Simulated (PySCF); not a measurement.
# SiSe: single-point calculation

SiSe, computed with PBE/STO-6G, RKS (PySCF 2.14.0).

A bond length was changed on purpose from its optimised value.

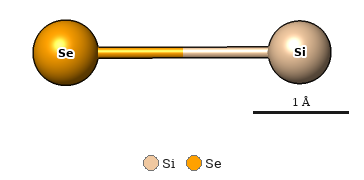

*The input geometry (ball-and-stick view, seen on its broad side).*

Bond lengths as drawn: Se–Si 2.47 Å.

## Input file (run.py)
```python
from pyscf import gto, dft

mol = gto.M(
    atom='mol.xyz',
    verbose=3,
    spin=0,
    max_memory=1860,
    basis='sto-6g',
    charge=0,
)

ks = dft.RKS(mol, xc='pbe')
ks.conv_tol = 1e-10
ks.grids.level = 5
ks.kernel()
if not ks.converged:
    ks = ks.newton().run(ks.mo_coeff, ks.mo_occ)

etot = ks.e_tot
print('E(%s) = %.9f' % ('PBE', etot))
```

## File mol.xyz
```
2

Si     0.000000     0.000000    -0.380910
Se     0.000000     0.000000     2.093090
```

Machine: 1 thread of Arm Neoverse V1, 24 GiB of memory available, shared host.

Run as:
```bash
OMP_NUM_THREADS=1 python run.py
```

## The program's output
```
converged SCF energy = -2676.86285739388
E(PBE) = -2676.862857394
```

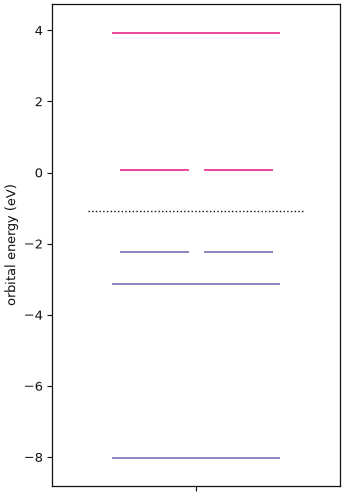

*Orbital energies near the frontier; the dotted line parts filled from empty levels, and levels within 0.02 eV of each other stand side by side.*

Highest filled −2.25 eV, lowest empty 0.06 eV, 2.31 eV apart.

## Summary

- outcome: converged
- total energy: −2676.862857 hartree
- basis functions: 27
- HOMO: −2.25 eV
- LUMO: 0.06 eV
- dipole moment: 3.39 D
- wall time: 4.8 s
- peak memory: 0.21 GiB
